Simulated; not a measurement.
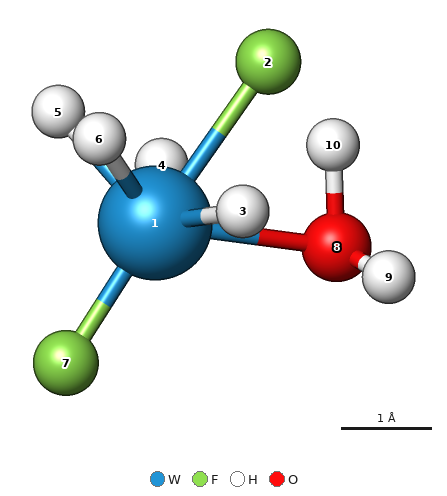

Fig. 1: The starting structure (ball-and-stick view, seen at a tilt; atoms are numbered from 1 in the order of the input). Sticks mark near contacts. Bond lengths as drawn: F–W 1.85 to 2.20 Å, H–O 0.98 to 1.15 Å, H–W 1.68 to 1.70 Å and O–W 2.16 Å.

**Molecular dynamics of WH6OF2 (part 1 of 4)**

System: WH6OF2.
Method: RKS PBE/def2-SVP.

It belongs to a series of runs on one base structure; here: dynamics from the highest image of the converged band. Figures and captions count atoms from 1; the log counts them from 0 in places.

The input:
```yaml
crystal:
  periodic: [false, false, false]
  atoms:
    - { symbol: W, position_ang: [0.230065, 0.211629, -0.234368] }
    - { symbol: F, position_ang: [0.038333, 0.115644, 1.951817] }
    - { symbol: H, position_ang: [1.425085, -0.80396, 0.427361] }
    - { symbol: H, position_ang: [-0.750841, 1.447057, 0.3841] }
    - { symbol: H, position_ang: [-1.392833, -0.156686, 0.021573] }
    - { symbol: H, position_ang: [-0.215085, -1.397484, 0.006641] }
    - { symbol: F, position_ang: [0.433873, 0.39437, -2.063118] }
    - { symbol: O, position_ang: [1.498183, 1.533909, 0.914185] }
    - { symbol: H, position_ang: [2.397893, 1.161275, 1.003013] }
    - { symbol: H, position_ang: [0.887225, 1.021946, 1.741496] }
basis:
  gaussian: { orbitals: def2-SVP }
hamiltonian:
  xc: pbe
md:
  timestep: 0.5
  n_steps: 200
  ensemble: nve
  temperature: 100.0
  initial_velocities: maxwell_boltzmann
  seed: 11192
```

Launched with:
```bash
dft run input.yaml --threads 2 --pin off --max-ram 3072MiB --backend cpu --events-out ev --progress --plain --runs-dir out
```

The program's output:
```
Engine: dft, aarch64-unknown-linux-gnu
Functional definition: PBE
  parameter kappa = 0.804
  parameter beta = 0.06672455060314922
  exchange = pbe_x(kappa = kappa, mu = beta*pi^2/3)
  correlation = pbe_c(beta = beta)
1094 factors; their error is unknown
mean field evaluation 1: about -9386.5257 eV, gradient 5.9e1 eV
mean field evaluation 2: about -9244.8160 eV, gradient 2.6e2 eV
mean field evaluation 4: about -9391.4280 eV, gradient 2.6e1 eV
mean field evaluation 8: about -9392.7037 eV, gradient 2.1e-1 eV
mean field evaluation 16: about -9392.6456 eV, gradient 3.7e-3 eV
mean field -9392.64564166 eV, -345.1733607672 hartree, gradient 3.9e-5 eV, S^2 0.000000; 0 other end points of the search recorded, 0 dependent functions left out
the calculation of the forces begins
reference -9392.64571140 eV, -345.1733633301 hartree; 23, 23 occupied and 81, 81 virtual orbitals, 1094 factors
md step     0: t =     0.00 fs  T =   100.0 K  F+E_penalty+E_count = -9392.64564166 eV  E_kin = 0.103408 eV  conserved = -9392.54223366 eV  (33 SCF iters)
these checks for a lower state are left out or cut short: starts, cluster_reference, orbital_swaps, neighbouring_geometries, increment
1094 factors; their error is unknown
mean field -9392.64424079 eV, -345.1733092863 hartree, gradient 1.9e-5 eV, S^2 0.000000; 0 other end points of the search recorded, 0 dependent functions left out
the calculation of the forces begins
reference -9392.64431051 eV, -345.1733118483 hartree; 23, 23 occupied and 81, 81 virtual orbitals, 1094 factors
md step     1: t =     0.50 fs  T =    98.7 K  F+E_penalty+E_count = -9392.64424079 eV  E_kin = 0.102015 eV  conserved = -9392.54222540 eV  (33 SCF iters)
[... from here on the SCF iterations and repeated set-up lines of each step are left out, up to the last step ...]
md step     2: t =     1.00 fs  T =    95.1 K  F+E_penalty+E_count = -9392.64049718 eV  E_kin = 0.098299 eV  conserved = -9392.54219840 eV  (34 SCF iters)
md step     3: t =     1.50 fs  T =    89.6 K  F+E_penalty+E_count = -9392.63484657 eV  E_kin = 0.092689 eV  conserved = -9392.54215742 eV  (33 SCF iters)
md step     4: t =     2.00 fs  T =    83.0 K  F+E_penalty+E_count = -9392.62794499 eV  E_kin = 0.085836 eV  conserved = -9392.54210945 eV  (34 SCF iters)
md step     5: t =     2.50 fs  T =    75.9 K  F+E_penalty+E_count = -9392.62055805 eV  E_kin = 0.078496 eV  conserved = -9392.54206226 eV  (34 SCF iters)
md step     6: t =     3.00 fs  T =    69.1 K  F+E_penalty+E_count = -9392.61344006 eV  E_kin = 0.071418 eV  conserved = -9392.54202237 eV  (34 SCF iters)
md step     7: t =     3.50 fs  T =    63.1 K  F+E_penalty+E_count = -9392.60722854 eV  E_kin = 0.065234 eV  conserved = -9392.54199466 eV  (34 SCF iters)
md step     8: t =     4.00 fs  T =    58.4 K  F+E_penalty+E_count = -9392.60236799 eV  E_kin = 0.060386 eV  conserved = -9392.54198156 eV  (34 SCF iters)
md step     9: t =     4.50 fs  T =    55.2 K  F+E_penalty+E_count = -9392.59907073 eV  E_kin = 0.057087 eV  conserved = -9392.54198341 eV  (34 SCF iters)
md step    10: t =     5.00 fs  T =    53.5 K  F+E_penalty+E_count = -9392.59731202 eV  E_kin = 0.055313 eV  conserved = -9392.54199854 eV  (33 SCF iters)
md step    11: t =     5.50 fs  T =    53.0 K  F+E_penalty+E_count = -9392.59685529 eV  E_kin = 0.054831 eV  conserved = -9392.54202386 eV  (33 SCF iters)
md step    12: t =     6.00 fs  T =    53.4 K  F+E_penalty+E_count = -9392.59730043 eV  E_kin = 0.055245 eV  conserved = -9392.54205517 eV  (33 SCF iters)
md step    13: t =     6.50 fs  T =    54.2 K  F+E_penalty+E_count = -9392.59814927 eV  E_kin = 0.056062 eV  conserved = -9392.54208761 eV  (33 SCF iters)
md step    14: t =     7.00 fs  T =    54.9 K  F+E_penalty+E_count = -9392.59888163 eV  E_kin = 0.056765 eV  conserved = -9392.54211646 eV  (33 SCF iters)
md step    15: t =     7.50 fs  T =    55.0 K  F+E_penalty+E_count = -9392.59903369 eV  E_kin = 0.056897 eV  conserved = -9392.54213689 eV  (33 SCF iters)
md step    16: t =     8.00 fs  T =    54.3 K  F+E_penalty+E_count = -9392.59827323 eV  E_kin = 0.056128 eV  conserved = -9392.54214528 eV  (33 SCF iters)
md step    17: t =     8.50 fs  T =    52.5 K  F+E_penalty+E_count = -9392.59645972 eV  E_kin = 0.054320 eV  conserved = -9392.54213951 eV  (33 SCF iters)
md step    18: t =     9.00 fs  T =    49.9 K  F+E_penalty+E_count = -9392.59367978 eV  E_kin = 0.051560 eV  conserved = -9392.54211962 eV  (33 SCF iters)
md step    19: t =     9.50 fs  T =    46.6 K  F+E_penalty+E_count = -9392.59024680 eV  E_kin = 0.048159 eV  conserved = -9392.54208801 eV  (34 SCF iters)
md step    20: t =    10.00 fs  T =    43.1 K  F+E_penalty+E_count = -9392.58665941 eV  E_kin = 0.044609 eV  conserved = -9392.54204998 eV  (33 SCF iters)
md step    21: t =    10.50 fs  T =    40.1 K  F+E_penalty+E_count = -9392.58351891 eV  E_kin = 0.041507 eV  conserved = -9392.54201223 eV  (34 SCF iters)
md step    22: t =    11.00 fs  T =    38.1 K  F+E_penalty+E_count = -9392.58142241 eV  E_kin = 0.039441 eV  conserved = -9392.54198168 eV  (34 SCF iters)
md step    23: t =    11.50 fs  T =    37.6 K  F+E_penalty+E_count = -9392.58085369 eV  E_kin = 0.038890 eV  conserved = -9392.54196369 eV  (34 SCF iters)
md step    24: t =    12.00 fs  T =    38.8 K  F+E_penalty+E_count = -9392.58209836 eV  E_kin = 0.040137 eV  conserved = -9392.54196096 eV  (34 SCF iters)
md step    25: t =    12.50 fs  T =    41.8 K  F+E_penalty+E_count = -9392.58520059 eV  E_kin = 0.043227 eV  conserved = -9392.54197331 eV  (35 SCF iters)
md step    26: t =    13.00 fs  T =    46.4 K  F+E_penalty+E_count = -9392.58996519 eV  E_kin = 0.047967 eV  conserved = -9392.54199837 eV  (33 SCF iters)
md step    27: t =    13.50 fs  T =    52.2 K  F+E_penalty+E_count = -9392.59599511 eV  E_kin = 0.053963 eV  conserved = -9392.54203203 eV  (33 SCF iters)
md step    28: t =    14.00 fs  T =    58.7 K  F+E_penalty+E_count = -9392.60275140 eV  E_kin = 0.060680 eV  conserved = -9392.54207107 eV  (33 SCF iters)
md step    29: t =    14.50 fs  T =    65.3 K  F+E_penalty+E_count = -9392.60961536 eV  E_kin = 0.067504 eV  conserved = -9392.54211114 eV  (33 SCF iters)
md step    30: t =    15.00 fs  T =    71.4 K  F+E_penalty+E_count = -9392.61595343 eV  E_kin = 0.073805 eV  conserved = -9392.54214829 eV  (33 SCF iters)
md step    31: t =    15.50 fs  T =    76.4 K  F+E_penalty+E_count = -9392.62117879 eV  E_kin = 0.079000 eV  conserved = -9392.54217887 eV  (33 SCF iters)
md step    32: t =    16.00 fs  T =    79.9 K  F+E_penalty+E_count = -9392.62481180 eV  E_kin = 0.082613 eV  conserved = -9392.54219910 eV  (33 SCF iters)
md step    33: t =    16.50 fs  T =    81.6 K  F+E_penalty+E_count = -9392.62653964 eV  E_kin = 0.084334 eV  conserved = -9392.54220532 eV  (33 SCF iters)
md step    34: t =    17.00 fs  T =    81.3 K  F+E_penalty+E_count = -9392.62627007 eV  E_kin = 0.084075 eV  conserved = -9392.54219543 eV  (33 SCF iters)
md step    35: t =    17.50 fs  T =    79.3 K  F+E_penalty+E_count = -9392.62416539 eV  E_kin = 0.081996 eV  conserved = -9392.54216930 eV  (33 SCF iters)
md step    36: t =    18.00 fs  T =    75.9 K  F+E_penalty+E_count = -9392.62064372 eV  E_kin = 0.078514 eV  conserved = -9392.54212954 eV  (32 SCF iters)
md step    37: t =    18.50 fs  T =    71.8 K  F+E_penalty+E_count = -9392.61633473 eV  E_kin = 0.074253 eV  conserved = -9392.54208215 eV  (32 SCF iters)
md step    38: t =    19.00 fs  T =    67.6 K  F+E_penalty+E_count = -9392.61198560 eV  E_kin = 0.069950 eV  conserved = -9392.54203561 eV  (33 SCF iters)
md step    39: t =    19.50 fs  T =    64.1 K  F+E_penalty+E_count = -9392.60832965 eV  E_kin = 0.066331 eV  conserved = -9392.54199868 eV  (33 SCF iters)
md step    40: t =    20.00 fs  T =    61.9 K  F+E_penalty+E_count = -9392.60594683 eV  E_kin = 0.063968 eV  conserved = -9392.54197874 eV  (32 SCF iters)
md step    41: t =    20.50 fs  T =    61.1 K  F+E_penalty+E_count = -9392.60515091 eV  E_kin = 0.063172 eV  conserved = -9392.54197923 eV  (33 SCF iters)
md step    42: t =    21.00 fs  T =    61.8 K  F+E_penalty+E_count = -9392.60593701 eV  E_kin = 0.063939 eV  conserved = -9392.54199842 eV  (33 SCF iters)
md step    43: t =    21.50 fs  T =    63.8 K  F+E_penalty+E_count = -9392.60800483 eV  E_kin = 0.065974 eV  conserved = -9392.54203076 eV  (33 SCF iters)
md step    44: t =    22.00 fs  T =    66.5 K  F+E_penalty+E_count = -9392.61084520 eV  E_kin = 0.068777 eV  conserved = -9392.54206835 eV  (33 SCF iters)
md step    45: t =    22.50 fs  T =    69.4 K  F+E_penalty+E_count = -9392.61386228 eV  E_kin = 0.071759 eV  conserved = -9392.54210360 eV  (34 SCF iters)
md step    46: t =    23.00 fs  T =    71.9 K  F+E_penalty+E_count = -9392.61649363 eV  E_kin = 0.074363 eV  conserved = -9392.54213081 eV  (33 SCF iters)
md step    47: t =    23.50 fs  T =    73.6 K  F+E_penalty+E_count = -9392.61830061 eV  E_kin = 0.076154 eV  conserved = -9392.54214701 eV  (33 SCF iters)
md step    48: t =    24.00 fs  T =    74.3 K  F+E_penalty+E_count = -9392.61901638 eV  E_kin = 0.076864 eV  conserved = -9392.54215195 eV  (33 SCF iters)
md step    49: t =    24.50 fs  T =    73.9 K  F+E_penalty+E_count = -9392.61855384 eV  E_kin = 0.076407 eV  conserved = -9392.54214639 eV  (33 SCF iters)
md step    50: t =    25.00 fs  T =    72.4 K  F+E_penalty+E_count = -9392.61699055 eV  E_kin = 0.074858 eV  conserved = -9392.54213266 eV  (34 SCF iters)
md step    51: t =    25.50 fs  T =    70.0 K  F+E_penalty+E_count = -9392.61453987 eV  E_kin = 0.072428 eV  conserved = -9392.54211192 eV  (34 SCF iters)
md step    52: t =    26.00 fs  T =    67.2 K  F+E_penalty+E_count = -9392.61152651 eV  E_kin = 0.069440 eV  conserved = -9392.54208603 eV  (33 SCF iters)
md step    53: t =    26.50 fs  T =    64.1 K  F+E_penalty+E_count = -9392.60836117 eV  E_kin = 0.066305 eV  conserved = -9392.54205648 eV  (33 SCF iters)
md step    54: t =    27.00 fs  T =    61.4 K  F+E_penalty+E_count = -9392.60551412 eV  E_kin = 0.063488 eV  conserved = -9392.54202565 eV  (33 SCF iters)
md step    55: t =    27.50 fs  T =    59.5 K  F+E_penalty+E_count = -9392.60347583 eV  E_kin = 0.061479 eV  conserved = -9392.54199714 eV  (34 SCF iters)
md step    56: t =    28.00 fs  T =    58.7 K  F+E_penalty+E_count = -9392.60269881 eV  E_kin = 0.060723 eV  conserved = -9392.54197563 eV  (34 SCF iters)
md step    57: t =    28.50 fs  T =    59.5 K  F+E_penalty+E_count = -9392.60352329 eV  E_kin = 0.061557 eV  conserved = -9392.54196593 eV  (34 SCF iters)
md step    58: t =    29.00 fs  T =    62.0 K  F+E_penalty+E_count = -9392.60610139 eV  E_kin = 0.064130 eV  conserved = -9392.54197163 eV  (32 SCF iters)
md step    59: t =    29.50 fs  T =    66.1 K  F+E_penalty+E_count = -9392.61034270 eV  E_kin = 0.068349 eV  conserved = -9392.54199417 eV  (33 SCF iters)
md step    60: t =    30.00 fs  T =    71.4 K  F+E_penalty+E_count = -9392.61590006 eV  E_kin = 0.073870 eV  conserved = -9392.54202973 eV  (33 SCF iters)
md step    61: t =    30.50 fs  T =    77.5 K  F+E_penalty+E_count = -9392.62221521 eV  E_kin = 0.080142 eV  conserved = -9392.54207334 eV  (33 SCF iters)
md step    62: t =    31.00 fs  T =    83.6 K  F+E_penalty+E_count = -9392.62860501 eV  E_kin = 0.086487 eV  conserved = -9392.54211769 eV  (33 SCF iters)
md step    63: t =    31.50 fs  T =    89.2 K  F+E_penalty+E_count = -9392.63437659 eV  E_kin = 0.092221 eV  conserved = -9392.54215557 eV  (34 SCF iters)
md step    64: t =    32.00 fs  T =    93.6 K  F+E_penalty+E_count = -9392.63894040 eV  E_kin = 0.096759 eV  conserved = -9392.54218160 eV  (33 SCF iters)
md step    65: t =    32.50 fs  T =    96.4 K  F+E_penalty+E_count = -9392.64189777 eV  E_kin = 0.099705 eV  conserved = -9392.54219244 eV  (33 SCF iters)
md step    66: t =    33.00 fs  T =    97.6 K  F+E_penalty+E_count = -9392.64309161 eV  E_kin = 0.100904 eV  conserved = -9392.54218745 eV  (34 SCF iters)
md step    67: t =    33.50 fs  T =    97.1 K  F+E_penalty+E_count = -9392.64261582 eV  E_kin = 0.100448 eV  conserved = -9392.54216807 eV  (34 SCF iters)
md step    68: t =    34.00 fs  T =    95.4 K  F+E_penalty+E_count = -9392.64078936 eV  E_kin = 0.098651 eV  conserved = -9392.54213804 eV  (34 SCF iters)
md step    69: t =    34.50 fs  T =    92.8 K  F+E_penalty+E_count = -9392.63810060 eV  E_kin = 0.095998 eV  conserved = -9392.54210213 eV  (33 SCF iters)
md step    70: t =    35.00 fs  T =    90.0 K  F+E_penalty+E_count = -9392.63513281 eV  E_kin = 0.093068 eV  conserved = -9392.54206500 eV  (33 SCF iters)
md step    71: t =    35.50 fs  T =    87.5 K  F+E_penalty+E_count = -9392.63248238 eV  E_kin = 0.090450 eV  conserved = -9392.54203226 eV  (34 SCF iters)
md step    72: t =    36.00 fs  T =    85.7 K  F+E_penalty+E_count = -9392.63067432 eV  E_kin = 0.088666 eV  conserved = -9392.54200855 eV  (34 SCF iters)
md step    73: t =    36.50 fs  T =    85.2 K  F+E_penalty+E_count = -9392.63008938 eV  E_kin = 0.088092 eV  conserved = -9392.54199740 eV  (33 SCF iters)
md step    74: t =    37.00 fs  T =    86.0 K  F+E_penalty+E_count = -9392.63090900 eV  E_kin = 0.088908 eV  conserved = -9392.54200057 eV  (33 SCF iters)
md step    75: t =    37.50 fs  T =    88.1 K  F+E_penalty+E_count = -9392.63308708 eV  E_kin = 0.091069 eV  conserved = -9392.54201771 eV  (33 SCF iters)
md step    76: t =    38.00 fs  T =    91.2 K  F+E_penalty+E_count = -9392.63635463 eV  E_kin = 0.094308 eV  conserved = -9392.54204614 eV  (33 SCF iters)
md step    77: t =    38.50 fs  T =    94.9 K  F+E_penalty+E_count = -9392.64026062 eV  E_kin = 0.098180 eV  conserved = -9392.54208104 eV  (33 SCF iters)
md step    78: t =    39.00 fs  T =    98.8 K  F+E_penalty+E_count = -9392.64424671 eV  E_kin = 0.102130 eV  conserved = -9392.54211650 eV  (33 SCF iters)
md step    79: t =    39.50 fs  T =   102.1 K  F+E_penalty+E_count = -9392.64774315 eV  E_kin = 0.105597 eV  conserved = -9392.54214626 eV  (33 SCF iters)
md step    80: t =    40.00 fs  T =   104.5 K  F+E_penalty+E_count = -9392.65026856 eV  E_kin = 0.108103 eV  conserved = -9392.54216532 eV  (34 SCF iters)
md step    81: t =    40.50 fs  T =   105.7 K  F+E_penalty+E_count = -9392.65151037 eV  E_kin = 0.109340 eV  conserved = -9392.54217077 eV  (33 SCF iters)
md step    82: t =    41.00 fs  T =   105.6 K  F+E_penalty+E_count = -9392.65137028 eV  E_kin = 0.109208 eV  conserved = -9392.54216277 eV  (33 SCF iters)
md step    83: t =    41.50 fs  T =   104.3 K  F+E_penalty+E_count = -9392.64996634 eV  E_kin = 0.107823 eV  conserved = -9392.54214357 eV  (33 SCF iters)
md step    84: t =    42.00 fs  T =   102.0 K  F+E_penalty+E_count = -9392.64759820 eV  E_kin = 0.105481 eV  conserved = -9392.54211670 eV  (33 SCF iters)
md step    85: t =    42.50 fs  T =    99.2 K  F+E_penalty+E_count = -9392.64468870 eV  E_kin = 0.102602 eV  conserved = -9392.54208622 eV  (34 SCF iters)
md step    86: t =    43.00 fs  T =    96.4 K  F+E_penalty+E_count = -9392.64171743 eV  E_kin = 0.099661 eV  conserved = -9392.54205647 eV  (33 SCF iters)
md step    87: t =    43.50 fs  T =    93.9 K  F+E_penalty+E_count = -9392.63915703 eV  E_kin = 0.097127 eV  conserved = -9392.54203028 eV  (34 SCF iters)
md step    88: t =    44.00 fs  T =    92.3 K  F+E_penalty+E_count = -9392.63742424 eV  E_kin = 0.095414 eV  conserved = -9392.54200987 eV  (33 SCF iters)
md step    89: t =    44.50 fs  T =    91.7 K  F+E_penalty+E_count = -9392.63684312 eV  E_kin = 0.094846 eV  conserved = -9392.54199699 eV  (34 SCF iters)
md step    90: t =    45.00 fs  T =    92.5 K  F+E_penalty+E_count = -9392.63761821 eV  E_kin = 0.095625 eV  conserved = -9392.54199290 eV  (33 SCF iters)
md step    91: t =    45.50 fs  T =    94.6 K  F+E_penalty+E_count = -9392.63981289 eV  E_kin = 0.097814 eV  conserved = -9392.54199884 eV  (33 SCF iters)
md step    92: t =    46.00 fs  T =    98.0 K  F+E_penalty+E_count = -9392.64332968 eV  E_kin = 0.101314 eV  conserved = -9392.54201588 eV  (33 SCF iters)
md step    93: t =    46.50 fs  T =   102.4 K  F+E_penalty+E_count = -9392.64789566 eV  E_kin = 0.105852 eV  conserved = -9392.54204403 eV  (33 SCF iters)
md step    94: t =    47.00 fs  T =   107.3 K  F+E_penalty+E_count = -9392.65306412 eV  E_kin = 0.110983 eV  conserved = -9392.54208144 eV  (33 SCF iters)
md step    95: t =    47.50 fs  T =   112.3 K  F+E_penalty+E_count = -9392.65824601 eV  E_kin = 0.116122 eV  conserved = -9392.54212362 eV  (33 SCF iters)
md step    96: t =    48.00 fs  T =   116.6 K  F+E_penalty+E_count = -9392.66278112 eV  E_kin = 0.120617 eV  conserved = -9392.54216372 eV  (33 SCF iters)
md step    97: t =    48.50 fs  T =   119.8 K  F+E_penalty+E_count = -9392.66604592 eV  E_kin = 0.123852 eV  conserved = -9392.54219378 eV  (33 SCF iters)
md step    98: t =    49.00 fs  T =   121.2 K  F+E_penalty+E_count = -9392.66757785 eV  E_kin = 0.125371 eV  conserved = -9392.54220684 eV  (33 SCF iters)
md step    99: t =    49.50 fs  T =   120.9 K  F+E_penalty+E_count = -9392.66718377 eV  E_kin = 0.124985 eV  conserved = -9392.54219884 eV  (33 SCF iters)
md step   100: t =    50.00 fs  T =   118.8 K  F+E_penalty+E_count = -9392.66499979 eV  E_kin = 0.122829 eV  conserved = -9392.54217056 eV  (33 SCF iters)
md step   101: t =    50.50 fs  T =   115.4 K  F+E_penalty+E_count = -9392.66147857 eV  E_kin = 0.119351 eV  conserved = -9392.54212754 eV  (34 SCF iters)
md step   102: t =    51.00 fs  T =   111.4 K  F+E_penalty+E_count = -9392.65730239 eV  E_kin = 0.115224 eV  conserved = -9392.54207887 eV  (33 SCF iters)
md step   103: t =    51.50 fs  T =   107.5 K  F+E_penalty+E_count = -9392.65324073 eV  E_kin = 0.111206 eV  conserved = -9392.54203473 eV  (34 SCF iters)
md step   104: t =    52.00 fs  T =   104.4 K  F+E_penalty+E_count = -9392.64998869 eV  E_kin = 0.107985 eV  conserved = -9392.54200407 eV  (33 SCF iters)
md step   105: t =    52.50 fs  T =   102.5 K  F+E_penalty+E_count = -9392.64802722 eV  E_kin = 0.106035 eV  conserved = -9392.54199241 eV  (33 SCF iters)
md step   106: t =    53.00 fs  T =   102.1 K  F+E_penalty+E_count = -9392.64754038 eV  E_kin = 0.105540 eV  conserved = -9392.54200006 eV  (33 SCF iters)
```

The PBE/def2-SVP dynamics run behind this (10 atoms in its input) took 7.3 min of wall time on 2 threads of Arm Neoverse V1, with a peak memory of 0.14 GiB. The host was shared, and the program was a development build.
